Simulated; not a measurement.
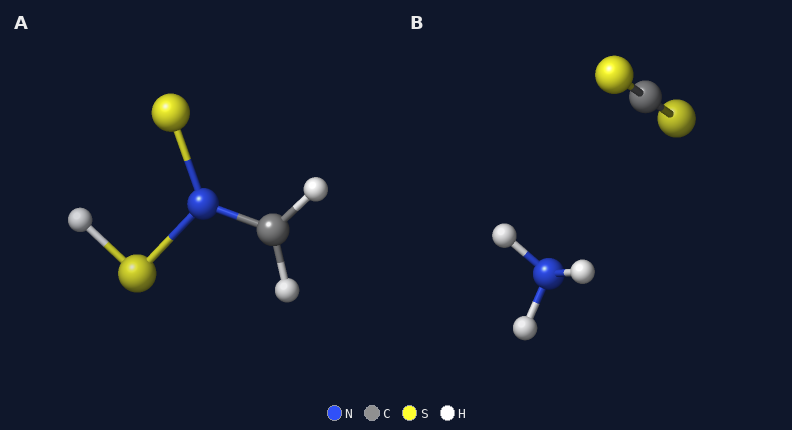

2 stationary structures of one formula. Geometries: PBE0-D4/def2-TZVP. Electronic energies: PBE-D4/def2-TZVPP, without zero-point energy. No frequency run is at hand to confirm each as a minimum. Each is one conformer, not always the lowest.

Question: Rank them by energy, lowest first.

Answer: B is lowest (Cs); A lies 47.6 kcal/mol above it.

Cost: of two timed runs behind this (PBE-D4/def2-TZVPP), the shorter took 1.5 s of wall time and the longer 1.7 s, on 2 threads of AMD EPYC 7B13. Shared hosts; development build.
